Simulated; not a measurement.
# TiSi (model cell, started as CsCl type): from the cell to its phonons, part 2 of 2

Wanted: phonon frequencies of TiSi (model cell, started as CsCl type) and what follows from them.

DFT PBEsol, scalar-relativistic, plane waves, PAW.

So far. Step 3 (Tight relaxation): The forces vanish by symmetry and the pressure is 0.006 GPa, within the tolerances set. The cell now holds 14.59 Å³/atom. The relaxed cell has a = 3.079 Å (conventional setting).

The structure was built from a prototype and need not be the compound's stable phase.

## (4) Response at finite wavevector

Stability and thermal properties need the whole zone. Linear response on a 4×4×4 q mesh gives force constants as far as a supercell of that size would.

input.yaml

```yaml
crystal:
  lattice:
    - [3.0785452698, 0.0, 0.0]
    - [0.0, 3.0785452698, 0.0]
    - [0.0, 0.0, 3.0785452698]
  atoms:
    - { symbol: Ti, position: [0.0, 0.0, 0.0] }
    - { symbol: Si, position: [0.5, 0.5, 0.5] }
kpoints:
  mp_grid: { grid: [12, 12, 12] }
hamiltonian:
  xc: pbesol
scf:
  occupations: { method: methfessel_paxton, width: 0.15 }
output:
  eigenvalues: true
phonons:
  method: dfpt
  qmesh: [4, 4, 4]
  temperatures: { t_max: 1000, t_step: 50 }
  qpath:
    path:
      - [[0.0, 0.0, 0.0], [0.0, 0.5, 0.0], [0.5, 0.5, 0.0], [0.0, 0.0, 0.0], [0.5, 0.5, 0.5], [0.0, 0.5, 0.0]]
      - [[0.5, 0.5, 0.5], [0.5, 0.5, 0.0]]
    npoints: 10
```

Started as:

```sh
$ dft run input.yaml --threads 4 --pin off --max-ram 7168MiB --backend cpu --events-out ev --progress --plain --runs-dir out
```

Numbers of over 12 decimals in the logs are rounded to 6 here.

What it wrote:

```text
[...]
Crystal: 2 atoms, lattice volume = 29.177 Å³
Basis set: ecut = 420 eV, 587 PW (Γ), exchange–correlation on 48×48×48 points (8 copies of the dense FFT grid, shifted against one another)
Bands: 12, of which v1, the nominal top of the filled ones, is band 8 counted from 1 (7 counted from 0)
Symmetry: 48 space group operations
k-points: 84 of 1728
[...]
SCF iter   1: F=—  HF=-3096.096648 eV  |F-HF|=—  |Δ(HF+E_count)|=         —  Δρ=5.16e-3  dr2=1.29e-2  ethr=1.77e-3  ⟨swp⟩=5.0  Hψ=5329  notcnv=0
[...]
SCF iter   7: F=-3096.093572 eV  HF=-3096.093572 eV  |F-HF|=9.09e-13  |Δ(HF+E_count)|=  5.32e-11  S|Δr|=    0.00e0  Δρ=5.66e-8  dr2=6.68e-13  ethr=1.00e-12  ⟨swp⟩=3.9  Hψ=4266  notcnv=0
SCF 1 converged in 7 iterations: F = -3096.093572 eV  dr2 = 6.68e-13
[...]
SCF iter   1: F=—  HF=-3096.093572 eV  |F-HF|=—  |Δ(HF+E_count)|=         —  Δρ=6.35e-8  dr2=3.84e-13  ethr=6.88e-9  ⟨swp⟩=3.0  Hψ=8410  notcnv=0
eigensolver tolerance schedule: the retry pair's looser diagonalisation over-reported the residual by 2867937.90 of it (diagonalisation noise at an unbounded share of the residual, at the tolerance the schedule requests for it); recorded, not acted on — ethr = c·dr2/N_el stays at c = 1.0e-1
[...]
SCF iter   2: F=-3096.093572 eV  HF=-3096.093572 eV  |F-HF|=1.36e-12  |Δ(HF+E_count)|=  9.81e-10  S|Δr|=    0.00e0  Δρ=5.56e-8  dr2=1.16e-12  ethr=1.00e-12  ⟨swp⟩=4.2  Hψ=3676  notcnv=0
SCF 2 converged in 2 iterations: F = -3096.093572 eV  dr2 = 1.16e-12
phonons: the bands overlap, so this run is a metal and interpolates without the dipole-dipole term. If the crystal is really an insulator or semiconductor, its LO-TO splitting is missing
NSCF: frozen V_eff on 84 k-points
[...]
DFPT response loops at q = (0, 0, 0) (fractional): preconditioner auto → Kerker (q_TF=auto, 2.468 Å⁻¹) (partly filled bands, converged f_vac=0.000); β = 1.00, the filter's whole step (`scf.mixing.beta` (0.50) is not read by the response loops under this deck's `scf.mixing.preconditioner`; to damp them name `kerker` or `kerker_dos`, under which they read `scf.mixing.beta`, and type it under 1.00, their step now; both keys bind the ground state too); Broyden in place of MSR1
[...]
SCF converged after 7 iterations
[...]
Free energy (F): -3096.093572 eV
[...]
Internal energy: -3096.093027 eV  (E = F + TS)
E sigma→0 (E₀):  -3096.093436 eV
Entropy (-TS):   -0.000545 eV (-0.273 meV/atom)
Fermi energy:    13.264895 eV
[...]
--- Band table (eV; the first three rows and the last of 84) ---
  k-point 0: bands = [... 4 lower, 1.8219, 11.6352, 11.6352, 15.3784, 15.3784, 15.3784, 15.8607, 15.8607]
  k-point 1: bands = [... 4 lower, 1.9355, 11.4739, 11.6951, 14.8276, 14.8276, 15.3964, 15.6207, 16.4861]
  k-point 2: bands = [... 4 lower, 2.2703, 10.8903, 11.8669, 14.1820, 14.1820, 15.3517, 15.4461, 17.3627]
  k-point 83: bands = [... 4 lower, 8.8864, 8.8864, 8.8864, 9.8629, 16.2695, 16.2695, 16.2695, 16.6097]
--- Phonons (Γ-DFPT): 2 representative perturbations + reference (Σ response iterations 6) ---
  ASR residual: 8.262e-6 → 0.000e0 eV/Å²; symmetrization residual: 1.590e-6 eV/Å²
  ASR residual per site (eV/Å²): 8.26e-6 3.03e-6
  Γ frequencies (cm⁻¹): 0.00 0.00 0.00 275.55 275.55 275.55
--- Phonons (arbitrary-q DFPT): 10 irreducible q on the 4×4×4 mesh ---
  q = [0.0000, 0.0000, 0.0000] (star 1, of the zone-centre solve; hermiticity 6.44e-7, symmetrization 4.24e-12): -0.00 -0.00 0.00 275.55 275.55 275.55
  q = [0.0000, 0.0000, 0.2500] (star 6, 4 solved perturbations in 1848 linear systems a pass and spin channel, the states on 588 of 1728 k-point pairs; hermiticity 9.69e-7, symmetrization 3.17e-12): -119.40 -119.40 -107.96 261.22 261.22 279.04
[...]
q = [0.0000, 0.2500, -0.5000] (star 12, 6 solved perturbations on 588 of 1728 k-point pairs; hermiticity 2.73e-7, symmetrization 9.99e-15): -140.37 -94.76 107.84 203.60 266.76 271.35
[...]
sum rule: each row above includes the acoustic sum rule's correction from the zone centre's row sums; it moved no ω² by more than (0.22 cm⁻¹)²
  mesh force constants: q→R imaginary residual 8.76e-18; ASR residual 8.262e-6 → 0.000e0 eV/Å²; symmetrization residual 1.998e-15 eV/Å²
  interpolated dispersion: 62 rows × 6 modes
  density of states and harmonic sums: on the 20×20×20 q-mesh, interpolated from the force constants of a 4×4×4 supercell (no non-analytic term)
  largest difference from the sums on the solved wave vectors: F 4.00e-2 eV, S 5.10e-5 and C_V 1.37e-5 eV/K
  zero-point energy: 0.052374 eV/cell   skipped modes (ω ≤ 0): 559, of them read as no rigid motion or as one in doubt: 556 (1.950e0 modes/cell left out, lowest -193.58 cm⁻¹)   left out of the sums: 3.25e-1 of the cell's modes: C_V's classical limit lies that fraction below 3 k_B per atom; for a crystal, a wire or a layer, F and S can be off by more, and a phonons.interpolated_qmesh denser along its periods is the remedy for the sampling
```

Run time: 2 min. Hardware: 4 threads of Arm Neoverse V2, shared host; peak memory 1.2 GiB; 7.5 min of CPU time.

Numbers from this step:

```
sum-rule residual before enforcement                    : 8.26e-6 eV/Å²
lowest frequency on the path                            : -193.6 cm⁻¹
point group                                             : m-3m
highest frequency on the path or at a solved wavevector : 304.8 cm⁻¹
highest optical mode at the zone centre (no LO-TO term) : 275.6 cm⁻¹
lowest optical zone-centre mode                         : 275.6 cm⁻¹
lowest mode on the q mesh (acoustic modes at Γ apart)   : -193.6 cm⁻¹
```

Frequencies (cm⁻¹) solved at each irreducible wavevector; negative means imaginary. Frequencies by wavevector, by row:

```
q in reciprocal lattice units  star  mode 1  mode 2  mode 3  mode 4  mode 5  mode 6
                        0 0 0     1       0       0       0   275.6   275.6   275.6
                     0 0 0.25     6  -119.4  -119.4    -108   261.2   261.2     279
                     0 0 -0.5     3  -114.3  -114.3     167   181.8   188.5   188.5
                  0 0.25 0.25    12  -193.6   -56.3   148.6   182.6   253.7   301.2
                  0 0.25 -0.5    12  -140.4   -94.8   107.8   203.6   266.8   271.4
                  0 -0.5 -0.5     3  -191.4  -191.4   130.6     176   304.8   304.8
               0.25 0.25 0.25     8    -146    -146    83.8   242.2   264.8   264.8
               0.25 0.25 -0.5    12  -127.2  -111.7   128.7   175.9   265.8   274.1
               0.25 -0.5 -0.5     6  -110.2  -110.2     158   173.7   256.5   256.5
               -0.5 -0.5 -0.5     1    80.9    80.9    80.9   164.6   164.6   164.6
```

Interpolated from a 4×4×4 q mesh. The phonon branches at the labelled points (cm⁻¹):

```
    point  branch 1  branch 2  branch 3  branch 4  branch 5  branch 6
        Γ         0         0         0       276       276       276
        X      -114      -114       167       182       188       188
        M      -191      -191       131       176       305       305
        Γ         0         0         0       276       276       276
        R        81        81        81       165       165       165
        X      -114      -114       167       182       188       188
jump to R        81        81        81       165       165       165
        M      -191      -191       131       176       305       305
```

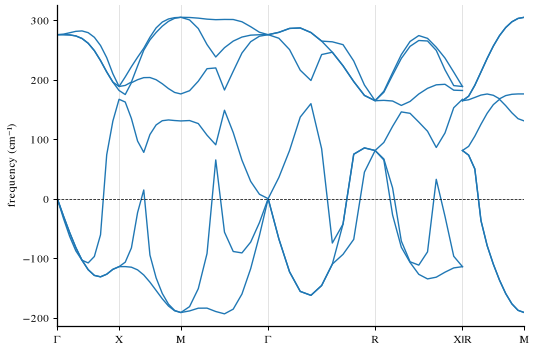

Phonon branches along the path.

The phonon density of states has structure finer than the step of the table below, so its rows give means over 25 cm⁻¹, whole bins alone (the curve runs from -192 to 308 cm⁻¹). Peaks (cm⁻¹: height): -172.5: 0.0190, 132.5: 0.0161, 197.5: 0.0243, 272.5: 0.0340, 292.5: 0.0341.

Tetrahedra on a 20×20×20 mesh, mean over bins of 5 cm-1. Interpolated from a 4×4×4 q mesh. Table of phonon density of states by wavenumber; means over each step:

```
wavenumber (cm⁻¹)  phonon density of states (1/cm⁻¹/cell)
             -175                                  0.0163
             -150                                  0.0160
             -125                                  0.0149
             -100                                  0.0138
              -75                                 0.00752
              -50                                 0.00433
              -25                                 0.00309
                0                                 0.00282
               25                                 0.00265
               50                                 0.00286
               75                                 0.00540
              100                                 0.00962
              125                                  0.0129
              150                                 0.00682
              175                                 0.00850
              200                                  0.0216
              225                                  0.0173
              250                                  0.0234
              275                                  0.0324
```

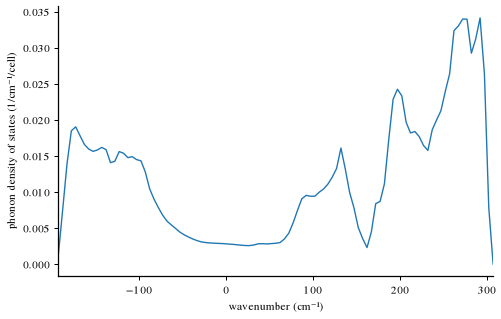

Phonon density of states, plotted against wavenumber.

The partial phonon density of states has structure finer than the step of the table below, so its rows give means over 25 cm⁻¹, whole bins alone (the curve runs from -203 to 324 cm⁻¹). Peaks (cm⁻¹: height): Si -173.5: 0.00815, -107.2: 0.00815, 138.2: 0.0035, 191.2: 0.0180, 227.7: 0.0132, 270.8: 0.0188; Ti -173.5: 0.0102, -107.2: 0.0108, 131.6: 0.0107, 168.0: 0.00515, 270.8: 0.0162.

Phonopy on the run's constants, 19x19x19 mesh, Gaussian sigma 3.8 cm-1. Interpolated from a 4×4×4 q mesh. Partial phonon density of states against wavenumber; means over each step; values in 1/cm⁻¹/cell:

```
wavenumber (cm⁻¹)       Si       Ti
             -175  0.00704  0.00889
             -150  0.00691  0.00867
             -125  0.00606  0.00902
             -100  0.00593  0.00794
              -75  0.00371  0.00499
              -50  0.00160  0.00251
              -25  0.00101  0.00151
                0   4.8e-4   7.7e-4
               25   7.2e-4  0.00116
               50  0.00164  0.00250
               75  0.00210  0.00424
              100  0.00276  0.00591
              125  0.00300  0.00895
              150  0.00189  0.00607
              175  0.00680  0.00328
              200   0.0162  0.00418
              225   0.0115  0.00617
              250   0.0128  0.00987
              275   0.0176   0.0148
              300  0.00943  0.00765
```

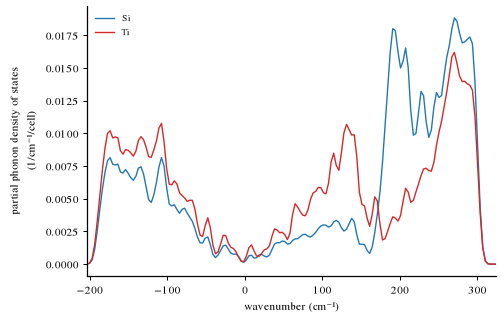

Partial phonon density of states, plotted against wavenumber.

Second derivatives of the energy by pair, one row for each kind of neighbour of each atom listed. Each entry sums the pair over the periodic images of the supercell that the q mesh stands for, and in a polar crystal it holds the long-range dipole part too. Force constants by pair, by row:

```
atom  neighbour  distance (Å)  third of the trace (eV/Å²)  along the pair's line (eV/Å²)
 Ti1     itself             0                       3.811                              –
 Ti1         Si         2.666                      -0.949                          -3.04
 Ti1         Ti         3.079                     -0.3129                        -0.8717
 Ti1         Ti         4.354                      0.0698                        -0.2568
 Ti1         Si         5.105                      0.0613                         0.0466
 Ti1         Ti         5.332                      0.1974                         0.2357
 Ti1         Ti         6.157                     -0.0743                         -0.107
 Ti1         Si          6.71                      0.0443                         0.0618
 Ti1         Ti         6.884                      0.0122                         0.0682
 Si2     itself             0                       3.411                              –
 Si2         Ti         2.666                      -0.949                          -3.04
 Si2         Si         3.079                       0.259                         0.4026
 Si2         Si         4.354                     -0.0094                         0.0337
 Si2         Ti         5.105                      0.0613                         0.0466
 Si2         Si         5.332                      0.0407                         0.0496
 Si2         Si         6.157                     -0.0461                         0.0677
 Si2         Ti          6.71                      0.0443                         0.0618
 Si2         Si         6.884                      0.0205                        -0.0079
```

Symmetry leaves 10 wavevectors to solve. The lowest mode among them, the acoustic zeros apart, lies at q = (0, 0.25, 0.25) and is imaginary, 193.6i cm⁻¹, so the energy falls along it.

## (5) Isotope substitution, element Si, natural mass 28.085 amu

An isotope changes the mass and not the force constants, so no new electronic calculation is needed; the shifts show which modes move this element.

The same force constants with the mass of Si changed from 28.085 to 29.974 u (phonopy, no LO-TO term). Both lists are sorted by frequency; levels can cross, so a row need not hold one and the same mode. Modes under 3 cm⁻¹ are left out. Isotope shifts, by row:

```
          q  rank  natural mass (cm⁻¹)  changed mass (cm⁻¹)
      0 0 0     4                275.6                  270
      0 0 0     5                275.6                  270
      0 0 0     6                275.6                  270
   0 0 0.25     1               -119.4               -118.2
   0 0 0.25     2               -119.4               -118.2
   0 0 0.25     3                 -108               -106.6
   0 0 0.25     4                261.2                255.4
   0 0 0.25     5                261.2                255.4
   0 0 0.25     6                  279                273.6
   0 0 -0.5     1               -114.3               -114.3
   0 0 -0.5     2               -114.3               -114.3
   0 0 -0.5     3                  167                161.6
   0 0 -0.5     4                181.8                181.8
   0 0 -0.5     5                188.5                182.5
   0 0 -0.5     6                188.5                182.5
0 0.25 0.25     1               -193.6                 -191
0 0.25 0.25     2               -56.26               -55.68
0 0.25 0.25     3                148.6                148.5
0 0.25 0.25     4                182.6                176.9
0 0.25 0.25     5                253.7                248.1
0 0.25 0.25     6                301.2                295.5
```

A mode of this element alone would shift by -3.20 %. The highest zone-centre frequency without the field goes from 275.6 to 270.0 cm⁻¹ (-2.0 %). The product of the frequency ratios over all optical modes at Γ is 0.941; the product rule, (m/m′)^(3k/2) (M′/M)^(3/2) with k = 1 such atoms and M the mass of the cell, gives 0.941.

## (6) Isotope substitution, element Ti, natural mass 47.867 amu

The same for Ti, from 47.87 to 49.94 u.

A mode of this element alone would shift by -2.10 %. The highest zone-centre frequency without the field goes from 275.6 to 273.4 cm⁻¹ (-0.8 %). The product of the frequency ratios over all optical modes at Γ is 0.977; the product rule, (m/m′)^(3k/2) (M′/M)^(3/2) with k = 1 such atoms and M the mass of the cell, gives 0.977.

## (7) Results

- space group after relaxation (within 0.01 Å): Pm-3m
- volume per atom: 14.6 Å³
- electronic character: no gap on this mesh
- highest optical mode at the zone centre (no LO-TO term): 276 cm⁻¹
- lowest optical zone-centre mode: 276 cm⁻¹
- lowest mode on the q mesh (acoustic modes at Γ apart): -194 cm⁻¹
- highest frequency on the path or at a solved wavevector: 305 cm⁻¹
- imaginary modes on the 4×4×4 q mesh: yes

Modes are clearly imaginary (beyond 10i cm⁻¹) at 8 of the 10 irreducible wavevectors, most at q = (0, 0.25, 0.25) (193.6i cm⁻¹), so this structure is not a minimum of the energy. The optical modes at Γ form one degenerate level at 276 cm⁻¹. With no gap, or one that is small against the smearing, the frequencies hang on the k mesh and the smearing, most of all near Kohn anomalies. The starting cell was built on a prototype and not taken from a measurement, so the phase need not exist. These are harmonic frequencies at zero temperature: anharmonic shifts, linewidths and thermal expansion are left out.

[Logs are printed without paths, hosts, clocks, repeated set-up lines and the standing remarks that a program may print on its own settings, such as how far it seeks lower states.]

[Hosts, paths, dates, database ids (printed as entryN), source tags and the programs' standing remarks are cut or masked in the printed files.]
